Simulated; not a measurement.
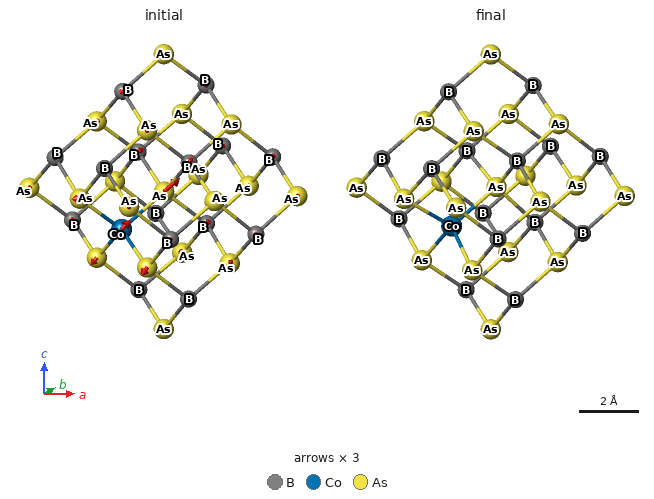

The structure of a defect cell of composition B₃₁CoAs₃₂ before (left) and after (right) a relaxation, at one scale. The red arrows give the displacements, magnified 3 times.

A ball-and-stick model of the atoms within 5.0 Å of the atom that moves most (axes of the cell of the calculation (origin shifted)), seen slightly off an axis.

The atoms of the start lie slightly off their symmetric places, so part of the fall in energy undoes that.

The calculation used an electronic-structure code, DFT, PBEsol, PAW, plane waves. Set-up: plane-wave cutoff 420 eV; k-point mesh 1 × 1 × 1; mesh shifted by (0.25, 0.25, 0.25); no spin polarisation; atoms relaxed in a fixed cell; force threshold 0.03 eV/Å; at most 80 steps.

What changed between the two?

After 5 geometry steps the energy has fallen by 1.745 eV per cell of the calculation. Largest force component: 2.8 eV/Å at the start, 0.018 eV/Å at the end. The largest move is that of an As atom, 0.26 Å along [1 1 1]. By element the largest moves are As 0.26 Å, Co 0.16 Å, B 0.08 Å. The lattice vectors keep their values. Some distances before and after: As–Co 2.038 → 2.182 Å, As–Co 2.058 → 2.184 Å, As–Co 2.079 → 2.179 Å, As–B 2.114 → 2.036 Å. Among the angles between lasting bonds that change: As–Co–As 111.4° → 102.8°, As–Co–As 108.3° → 114.9°, As–Co–As 109.4° → 103.1°. Cost: 5.3 s on 1 × NVIDIA GB200 with 8 threads of Arm Neoverse-V2, peak memory 1.9 GiB.

Limits of the set-up: an element that often carries a moment was run without spin polarisation.
